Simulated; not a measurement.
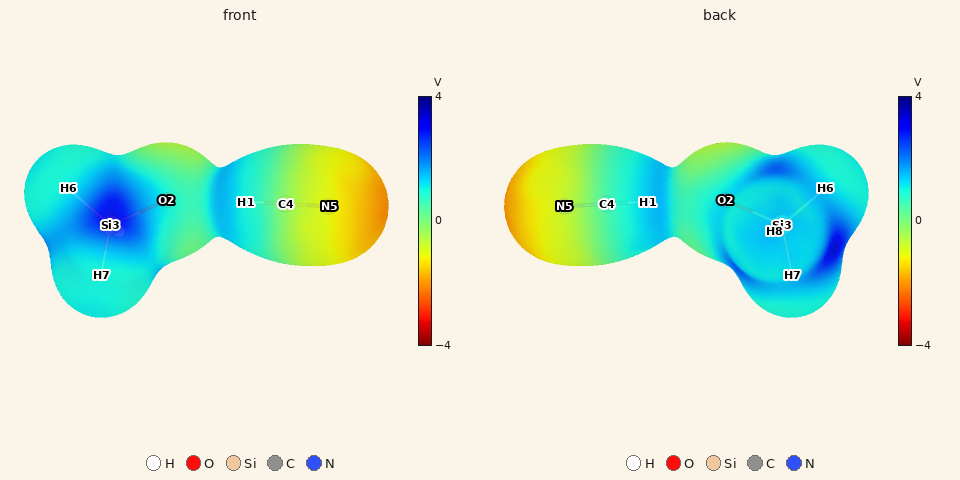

Figure. HCN···H₃OSi (doublet). The electrostatic potential painted on the density surface at 0.004 e/bohr³, seen from the front and from behind; the colour scale runs from red (negative) to blue (positive).

The product side of a reaction path; geometry: PBE0-D4/def2-TZVP.

These are results of an electronic-structure code, UKS PBE0-D4/def2-TZVPP, not measurements.

Input file:

```
crystal:
  periodic: [false, false, false]
  atoms:
    - {symbol: H, position_ang: [-1.287057, -0.587439, -1.201721]}
    - {symbol: O, position_ang: [-0.181354, -0.012650, 0.476196]}
    - {symbol: Si, position_ang: [1.129136, 0.584463, 1.301178]}
    - {symbol: C, position_ang: [-1.824918, -0.865641, -2.090620]}
    - {symbol: N, position_ang: [-2.394660, -1.160634, -3.040513]}
    - {symbol: H, position_ang: [0.784757, 0.954234, 2.695640]}
    - {symbol: H, position_ang: [1.771901, 1.715865, 0.588949]}
    - {symbol: H, position_ang: [2.002197, -0.628198, 1.270991]}
basis:
  gaussian: {orbitals: def2-TZVPP}
magnetization: {spin_polarized: true, initial_magnetization: 1}
hamiltonian: {xc: pbe0, dispersion: d4}
output: {orbitals: {seedname: orbitals}}
```

Command:

```sh
dft run in.yaml --threads 4 --pin off --events-out ev --progress --plain --max-ram 9574MiB
```

Where is the surface potential most negative and most positive?

Answer. The most negative region (about −2.0 V, or −46 kcal/mol for a unit charge) lies over N5, the most positive (about +3.2 V, or +74 kcal/mol for a unit charge) over Si3. N5 is a likely acceptor of a hydrogen bond.

Time and hardware: the PBE0-D4/def2-TZVPP run behind this (8 atoms in its input) needed 13 s on 4 threads of Intel Xeon at 2.5 GHz. The host was shared, and the program was a development build.
